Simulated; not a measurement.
# AlAs monolayer under uniaxial strain along a, the zigzag direction, with the width clamped, part 2 of 3

Wanted: the shifts of the zone-centre modes of AlAs monolayer with strain.

DFT PBEsol, scalar-relativistic, plane waves, PAW; PAW set soft_1.

So far: The starting structure; Relaxation.

### Step 3. Tight relaxation

Phonons need small forces and stress, so the relaxation is finished with tight tolerances on 9×9×1 k points.

File input.yaml:

```yaml
crystal:
  lattice:
    - [4.0264185226, 0.0, 0.0]
    - [-2.0132092613, 3.4869807268, 0.0]
    - [0.0, 0.0, 24.7]
  atoms:
    - { symbol: Al, position: [0.3333333333, 0.6666666667, 0.4135523878] }
    - { symbol: As, position: [0.6666666667, 0.3333333333, 0.3961642114] }
  periodic: [true, true, false]
kpoints:
  mp_grid: { grid: [9, 9, 1] }
hamiltonian:
  xc: pbesol
  pseudopotentials: { kind: paw, paw: { folder: soft_1 }, xc_functional: pbe }
scf:
  occupations: { method: fixed }
output:
  forces: true
  stress: true
  eigenvalues: true
  write_density: true
  write_potential: true
  elf: true
  volumetric_format: npy
relax:
  adjacent_minimum: "off"
  f_tol: 0.001
  max_steps: 60
  cell: { stress_2d_tol: 0.002 }
```

The run is started by

```console
dft run input.yaml --threads 4 --pin off --max-ram 16384MiB --backend cpu --events-out ev --progress --plain --runs-dir out
```

Numbers of over 12 decimals in the logs are rounded to 6 here.

Output:

```text
[...]
Crystal: 2 atoms, lattice volume = 346.789 Å³
Basis set: ecut = 420 eV, 6827 PW (Γ), exchange–correlation on 54×54×360 points (8 copies of the dense FFT grid, shifted against one another)
Bands: 13, of which v1, the nominal top of the filled ones, is band 9 counted from 1 (8 counted from 0)
Symmetry: 6 space group operations
[...]
k-points: 12 of 81 (time reversal used)
[...]
° read free of the cell's end (the report's vacuum.weakly_bound_levels)
--- Relaxed structure (1 steps of the walk, 1 accepted, 1 SCFs on fresh bases) ---
[...]
cell:  # Å, volume = 346.7891 Å³
    - [4.026419, 0.0, 0.0]
    - [-2.013209, 3.486981, 0.0]
    - [0.0, 0.0, 24.7]
  atoms:
    - { symbol: Al, position: [0.333333, 0.666667, 0.4135523878] }
    - { symbol: As, position: [0.666667, 0.333333, 0.3961642114] }
[key lines of the parts left out:]
SCF converged after 7 iterations
Free energy (F): -5337.295107 eV
Fermi energy:    -5.261224 eV
P = ½ c Tr σ = 0.0002 N/m
```

Run time: 5.5 s. Hardware: 4 threads of Arm Neoverse V1, shared host; peak memory 0.55 GiB; 20 s of CPU time.

Little changed from the start: no atom moved by 0.005 Å and no cell edge by 0.1 %.

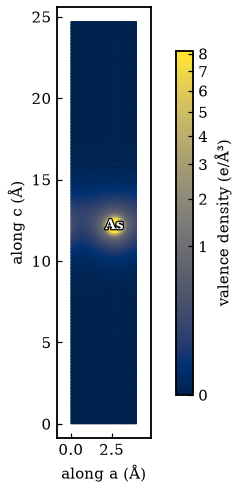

Valence density in the ac plane at fractional y = 0.333, with atoms of As within 0.2 Å of it. It is the smooth field of the valence electrons, not physical close to the nuclei. The colour scale is stretched toward low values.

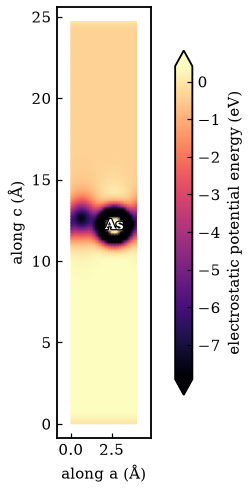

Electrostatic potential energy in the ac plane at fractional y = 0.333, with atoms of As within 0.2 Å of it. With pseudopotentials it is smooth inside the atoms' cores, unlike the true potential.

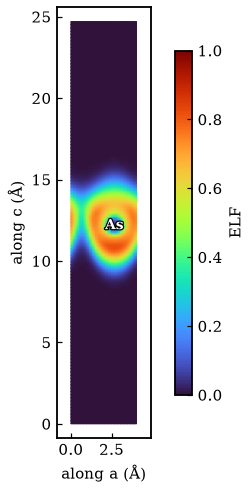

ELF in the ac plane at fractional y = 0.333, with atoms of As within 0.2 Å of it. It is the smooth field of the valence electrons, not physical close to the nuclei.

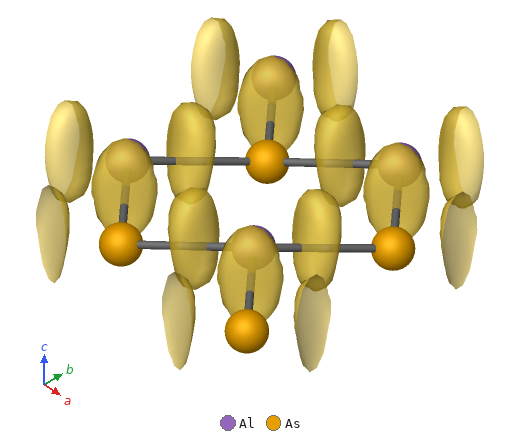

Surface of ELF = 0.83. 2×2×1 cells are drawn.

The largest force component left is 0.31 meV/Å, within the tolerances set.

### Step 4. Zone-centre response at rest

Phonons follow from the second derivative of the energy, found here by linear response.

The modes at rest are the reference of the series.

input.yaml, the sections that differ from step 3:

```yaml
output:
  eigenvalues: true
phonons:
  method: dfpt
# crystal, kpoints, hamiltonian, scf: as in step 3
# relax: removed
```

Output:

```text
[...]
Crystal: 2 atoms, lattice volume = 346.789 Å³
Basis set: ecut = 420 eV, 6827 PW (Γ), exchange–correlation on 54×54×360 points (8 copies of the dense FFT grid, shifted against one another)
Bands: 13, of which v1, the nominal top of the filled ones, is band 9 counted from 1 (8 counted from 0)
Symmetry: 6 space group operations
k-points: 25 of 81 (irreducible under 2 space group operations, time reversal used)
[...]
SCF iter   1: F=—  HF=-5337.824752 eV  |F-HF|=—  |Δ(HF+E_count)|=         —  Δρ=1.59e-2  dr2=1.78e0  ethr=3.10e-3  ⟨swp⟩=6.5  Hψ=1985  notcnv=0  defer=44
[...]
SCF iter  10: F=-5337.295107 eV  HF=-5337.295107 eV  |F-HF|=5.55e-11  |Δ(HF+E_count)|=  2.28e-10  Δρ=9.47e-8  dr2=4.91e-11  ethr=1.00e-12  ⟨swp⟩=19.1  Hψ=3399  notcnv=0
SCF 1 converged in 10 iterations: F = -5337.295107 eV  dr2 = 4.91e-11
[...]
DFPT response loops at Γ: preconditioner auto → none (the input reference at scf.mixing.eps_inf says where Resta's filter doesn't serve); β = 0.50; Broyden in place of MSR1
SCF converged after 10 iterations
Free energy (F): -5337.295107 eV
[...]
Internal energy: -5337.295107 eV  (E = F + TS)
E sigma→0 (E₀):  -5337.295107 eV
Fermi energy:    -5.261219 eV
[...]
--- Band table (eV; the first three rows and the last of 25) ---
  k-point 0: bands = [... 5 lower, -16.2088, -7.3348, -5.8214, -5.8214, -3.4582, -1.4277, -0.5077, -0.5077]
  k-point 1: bands = [... 5 lower, -16.1087, -7.3131, -6.6428, -5.9954, -2.7893, -1.2739 (-1.2741°), -0.5893, -0.0731]
  k-point 2: bands = [... 5 lower, -15.8278, -8.3148, -6.7420, -6.3660, -2.4651, -1.4475 (-1.4475°), 0.0560, 0.3072]
  k-point 24: bands = [... 5 lower, -15.2467, -9.7402, -7.7029, -5.9277, -2.4134, -0.3966 (-0.3966°), -0.1919, 0.7510]
  ° read free of the cell's end (the report's vacuum.weakly_bound_levels)
--- Phonons (Γ-DFPT): 4 representative perturbations + reference, on 25 of 81 k-points (Σ response iterations 12) ---
  k mesh reduced under 2 symmetry operations, with k and −k counted as one. Each operation leaves every solved perturbation unchanged. A smaller set is not used because it would not reduce the number of displacements times k-points to solve
  ASR residual: 1.091e-4 → 0.000e0 eV/Å²; symmetrization residual: 1.538e-5 eV/Å²
  ASR residual per site (eV/Å²): 5.11e-5 1.09e-4
  Γ frequencies (cm⁻¹): 0.00 0.00 0.00 129.89 412.34 412.34
  non-analytic LO–TO correction: not included (Born effective charges unavailable; polar crystals: no LO–TO splitting at Γ)
```

Elapsed: 16 s, on 4 threads; peak memory 0.9 GiB; 60 s of CPU time.

The column dr2 measures how far the density is from self-consistency, as an energy; F and HF (Harris–Foulkes) agree once it is small.

Numbers from this step:

```yaml
sum_rule_residual_before_enforcement: 1.09e-4 eV/Å²
point_group: 3m
highest_optical_mode_at_the_zone_centre_no_lo_to_term: 412.3 cm⁻¹
lowest_optical_zone_centre_mode: 129.9 cm⁻¹
```

Without the LO-TO term. Patterns of degenerate modes are one choice out of their space. Modes at Γ, with each element's share of the kinetic energy:

| mode | frequency (cm⁻¹) | symmetry | Al % | As % |
| --- | --- | --- | --- | --- |
| 1 | 0.0 | acoustic | 26 | 74 |
| 2 | 0.0 | acoustic | 26 | 74 |
| 3 | 0.0 | acoustic | 26 | 74 |
| 4 | 129.9 | A1 | 74 | 26 |
| 5 | 412.3 | E | 74 | 26 |
| 6 | 412.3 | E | 74 | 26 |

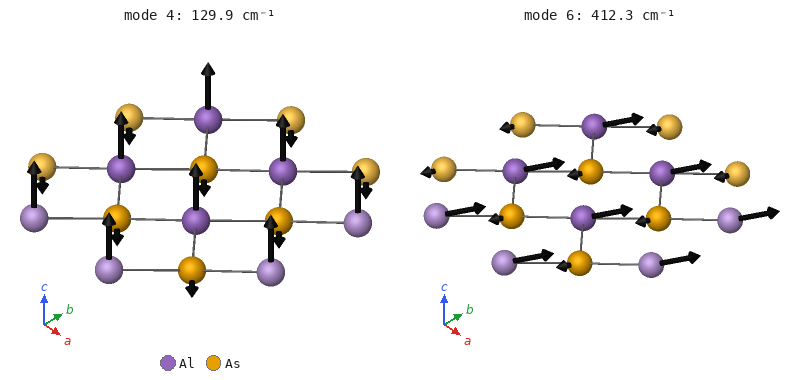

Displacement patterns of modes 4 and 6 at Γ; arrows are exaggerated. 2×2×1 cells are drawn. Some periodic images of atoms are drawn too.

Before it was imposed, the acoustic sum rule was missed by 1.1e-4 eV/Å². Small misses are needed for a sound result but don't prove that mesh and cutoff are converged. The lowest optical mode is real, 130 cm⁻¹.

### Step 5. Relaxation of a member: uniaxial strain of +5 % along a, the zigzag direction, with the width clamped

The cell takes a uniaxial strain of +5 % along a, the zigzag direction, with the width clamped. The cell is held, and the atoms relax in it.

input.yaml, the sections that differ from step 4:

```yaml
crystal:
  lattice:
    - [4.2277394486, 0.0, 0.0]
    - [-2.1138697243, 3.4869807268, 0.0]
    - [0.0, 0.0, 24.7]
  atoms:
    - { symbol: Al, position: [0.3311476747, 0.6622953494, 0.4116616293] }
    - { symbol: As, position: [0.6688523253, 0.3377046506, 0.3980549699] }
  periodic: [true, true, false]
output:
  forces: true
  stress: true
  eigenvalues: true
relax:
  adjacent_minimum: "off"
  f_tol: 0.001
  max_steps: 60
# kpoints, hamiltonian, scf: as in step 4
# phonons: removed
```

Output:

```text
[...]
° read free of the cell's end (the report's vacuum.weakly_bound_levels)
--- Relaxed structure (4 steps of the walk, 4 accepted, 0 SCFs on fresh bases) ---
  F+E_penalty+E_count = -5337.23918788 eV   max|allowed force component| = 2.730e-4 eV/Å
  cell:  # Å, volume = 364.1285 Å³
    - [4.2277394486, 0.0, 0.0]
    - [-2.1138697243, 3.4869807268, 0.0]
    - [0.0, 0.0, 24.7]
  atoms:
    - { symbol: Al, position: [0.330662, 0.661324, 0.411260] }
    - { symbol: As, position: [0.669338, 0.338676, 0.398456] }
[key lines of the parts left out:]
SCF converged after 6 iterations
Free energy (F): -5337.239188 eV
Fermi energy:    -5.261184 eV
P = ½ c Tr σ = -1.7154 N/m
```

It took 16 s on 4 threads; peak memory 0.66 GiB; 59 s of CPU time.

Step by step:

| step | energy less that of the first step (eV) | largest force component (eV/Å) |
| --- | --- | --- |
| 1 | 0.0000 | 0.0727 |
| 2 | -0.0003 | 0.0172 |
| 3 | -0.0004 | 0.0042 |
| 4 | -0.0004 | 0.0003 |

Forces are held to the 2 operations that the run works with; a distortion that breaks them can't arise in this run.

The atoms that moved most (Å):

```
atom     dx      dy      dz  length
 Al1  0.000  -0.003  -0.010   0.010
 As2  0.000   0.003   0.010   0.010
```

Final coordinates:

```xyz
2
Lattice="4.2277 0.0000 0.0000 -2.1139 3.4870 0.0000 0.0000 0.0000 24.7000" Properties=species:S:1:pos:R:3
Al    0.0000    2.3060   10.1581
As    2.1139    1.1810    9.8419
```

This step gave:

| Item | Value |
| --- | --- |
| gap on the k-mesh | 1.166 eV |
| area per atom | 7.371 Å² |

The largest force component left is 0.28 meV/Å.

### Step 6. Modes of this member: uniaxial strain of +5 % along a, the zigzag direction, with the width clamped

The zone-centre modes follow for uniaxial strain of +5 % along a, the zigzag direction, with the width clamped.

input.yaml, the sections that differ from step 5:

```yaml
crystal:
  lattice:
    - [4.2277394486, 0.0, 0.0]
    - [-2.1138697243, 3.4869807268, 0.0]
    - [0.0, 0.0, 24.7]
  atoms:
    - { symbol: Al, position: [0.3306620053, 0.6613240105, 0.4112601755] }
    - { symbol: As, position: [0.6693379947, 0.3386759895, 0.3984564237] }
  periodic: [true, true, false]
output:
  eigenvalues: true
phonons:
  method: dfpt
# kpoints, hamiltonian, scf: as in step 5
# relax: removed
```

Output:

```text
zone centre: on kpoints.mp_grid the ground state, and the responses unless they are solved on pairs of k-points, stand on 25 of the mesh's 81 k-points, reduced under 2 symmetry operations, with k and −k counted as one. Each operation leaves every solved displacement unchanged or reverses it
[...]
Crystal: 2 atoms, lattice volume = 364.129 Å³
Basis set: ecut = 420 eV, 7075 PW (Γ), exchange–correlation on 60×60×360 points (8 copies of the dense FFT grid, shifted against one another)
Bands: 13, of which v1, the nominal top of the filled ones, is band 9 counted from 1 (8 counted from 0)
Symmetry: 2 space group operations
k-points: 25 of 81 (time reversal used)
[...]
SCF iter   1: F=—  HF=-5337.727335 eV  |F-HF|=—  |Δ(HF+E_count)|=         —  Δρ=1.52e-2  dr2=1.66e0  ethr=3.10e-3  ⟨swp⟩=6.2  Hψ=1967  notcnv=0  defer=49
[...]
SCF iter  11: F=-5337.239188 eV  HF=-5337.239188 eV  |F-HF|=1.82e-12  |Δ(HF+E_count)|=  1.60e-10  Δρ=3.42e-8  dr2=5.57e-12  ethr=1.00e-12  ⟨swp⟩=18.7  Hψ=3201  notcnv=0
SCF 1 converged in 11 iterations: F = -5337.239188 eV  dr2 = 5.57e-12
[...]
SCF converged after 11 iterations
Free energy (F): -5337.239188 eV
[...]
Internal energy: -5337.239188 eV  (E = F + TS)
E sigma→0 (E₀):  -5337.239188 eV
Fermi energy:    -5.261176 eV
[...]
--- Band table (eV; the first three rows and the last of 25) ---
  k-point 0: bands = [... 5 lower, -16.1290, -7.1655, -6.2319, -5.9040, -4.0953, -1.3136 (-1.3138°), -0.9670, -0.6296]
  k-point 1: bands = [... 5 lower, -16.0322, -7.1807, -6.7134, -6.4100, -3.3740, -1.2697 (-1.2698°), -0.6853, -0.5222]
  k-point 2: bands = [... 5 lower, -15.7613, -8.3325, -6.7877, -6.6169, -3.0777, -1.3302 (-1.3302°), -0.1806, 0.2643]
  k-point 24: bands = [... 5 lower, -15.2988, -9.8359, -7.7382, -5.9173, -2.4168, -0.6436, -0.1882, 0.6793]
  ° read free of the cell's end (the report's vacuum.weakly_bound_levels)
[...]
ASR residual: 4.420e-5 → 0.000e0 eV/Å²; symmetrization residual: 1.684e-6 eV/Å²
  ASR residual per site (eV/Å²): 1.33e-5 4.42e-5
  Γ frequencies (cm⁻¹): 0.00 0.00 0.00 95.47 379.15 389.80
[...]
```

The job ended after 22 s (4 threads; peak memory 0.98 GiB).

Numbers from this step:

* sum-rule residual before enforcement: 4.42e-5 eV/Å²
* point group: m
* highest optical mode at the zone centre (no LO-TO term): 389.8 cm⁻¹
* lowest optical zone-centre mode: 95.47 cm⁻¹

Without the LO-TO term. Patterns of degenerate modes are one choice out of their space. Modes at Γ, with each element's share of the kinetic energy:

```csv
mode,frequency (cm⁻¹),symmetry,Al %,As %
1,0.0,acoustic,26,74
2,0.0,acoustic,26,74
3,0.0,acoustic,26,74
4,95.5,A',74,26
5,379.1,A'',74,26
6,389.8,A',74,26
```

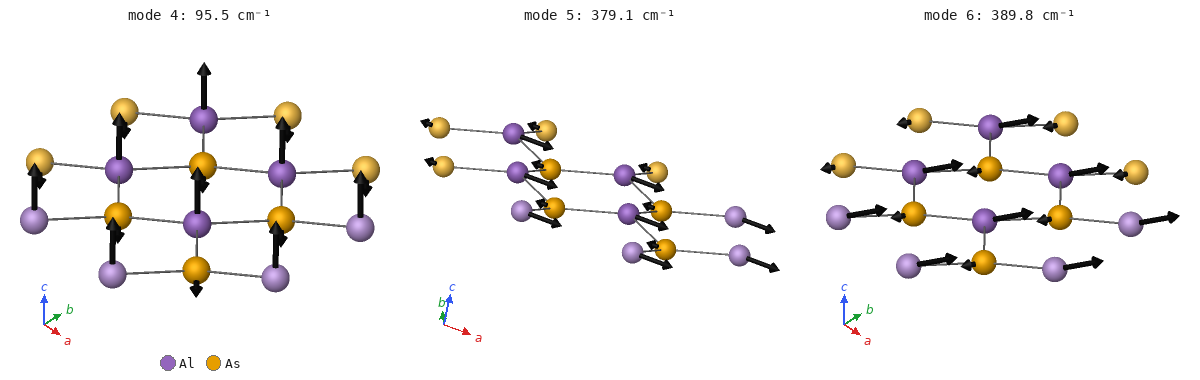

Displacement patterns of modes 4, 5 and 6 at Γ; arrows are exaggerated. 2×2×1 cells are drawn. Some periodic images of atoms are drawn too.

The lowest optical mode is real, 95.5 cm⁻¹, and the highest lies at 389.8 cm⁻¹.

Between step 4 and this run (strain 5 %) the value for the highest optical mode at the zone centre (no LO-TO term) moves from 412 cm⁻¹ to 390 cm⁻¹ (-5 %).

### Step 7. A member of the series: uniaxial strain of -3 % along a, the zigzag direction, with the width clamped

The cell takes a uniaxial strain of -3 % along a, the zigzag direction, with the width clamped. The cell is held, and the atoms relax in it.

input.yaml, the sections that differ from step 6:

```yaml
crystal:
  lattice:
    - [3.905625967, 0.0, 0.0]
    - [-1.9528129835, 3.4869807268, 0.0]
    - [0.0, 0.0, 24.7]
  atoms:
    - { symbol: Al, position: [0.3345390605, 0.6690781209, 0.414558549] }
    - { symbol: As, position: [0.6654609395, 0.3309218791, 0.3951580502] }
  periodic: [true, true, false]
output:
  forces: true
  stress: true
  eigenvalues: true
relax:
  adjacent_minimum: "off"
  f_tol: 0.001
  max_steps: 60
# kpoints, hamiltonian, scf: as in step 6
# phonons: removed
```

Output:

```text
[...]
Crystal: 2 atoms, lattice volume = 336.385 Å³
Basis set: ecut = 420 eV, 6655 PW (Γ), exchange–correlation on 54×54×360 points (8 copies of the dense FFT grid, shifted against one another)
Bands: 13, of which v1, the nominal top of the filled ones, is band 9 counted from 1 (8 counted from 0)
Symmetry: 2 space group operations
[...]
° read free of the cell's end (the report's vacuum.weakly_bound_levels)
--- Relaxed structure (4 steps of the walk, 4 accepted, 0 SCFs on fresh bases) ---
  F+E_penalty+E_count = -5337.27401851 eV   max|allowed force component| = 5.570e-5 eV/Å
  cell:  # Å, volume = 336.3854 Å³
    - [3.905625967, 0.0, 0.0]
    - [-1.9528129835, 3.4869807268, 0.0]
    - [0.0, 0.0, 24.7]
  atoms:
    - { symbol: Al, position: [0.335160, 0.670320, 0.415067] }
    - { symbol: As, position: [0.664840, 0.329680, 0.394649] }
[key lines of the parts left out:]
SCF converged after 6 iterations
Free energy (F): -5337.274019 eV
Fermi energy:    -5.250662 eV
P = ½ c Tr σ = 1.0974 N/m
```

Run time: 14 s. Hardware: 4 threads; peak memory 0.6 GiB; 52 s of CPU time.

Step by step:

```
step  energy less that of the first step (eV)  largest force component (eV/Å)
   1                                   0.0000                          0.1184
   2                                  -0.0008                          0.0324
   3                                  -0.0011                          0.0046
   4                                  -0.0011                          0.0001
```

Forces are held to the 2 operations that the run works with; a distortion that breaks them can't arise in this run.

The atoms that moved most (Å):

```csv
atom,dx,dy,dz,length
Al1,0.000,0.004,0.013,0.013
As2,0.000,-0.004,-0.013,0.013
```

Final coordinates:

```cif
data_structure
_symmetry_space_group_name_H-M 'P 1'
_symmetry_Int_Tables_number 1
_cell_length_a 3.9056
_cell_length_b 3.9966
_cell_length_c 24.7000
_cell_angle_alpha 90.000
_cell_angle_beta 90.000
_cell_angle_gamma 119.250
_cell_volume 336.39
loop_
_atom_site_label
_atom_site_type_symbol
_atom_site_fract_x
_atom_site_fract_y
_atom_site_fract_z
_atom_site_occupancy
Al1 Al 0.33516 0.67032 0.41507 1
As2 As 0.66484 0.32968 0.39465 1
```

Numbers from this step:

| Property | Result |
| --- | --- |
| gap on the k-mesh | 2.101 eV |
| area per atom | 6.809 Å² |

The largest force component left is 0.057 meV/Å.

(Part 2 of 3 ends here.)

[Logs are printed without paths, hosts, clocks, repeated set-up lines and the standing remarks that a program may print on its own settings, such as how far it seeks lower states.]

[Hosts, paths, dates, database ids (printed as entryN), source tags and the programs' standing remarks are cut or masked in the printed files.]
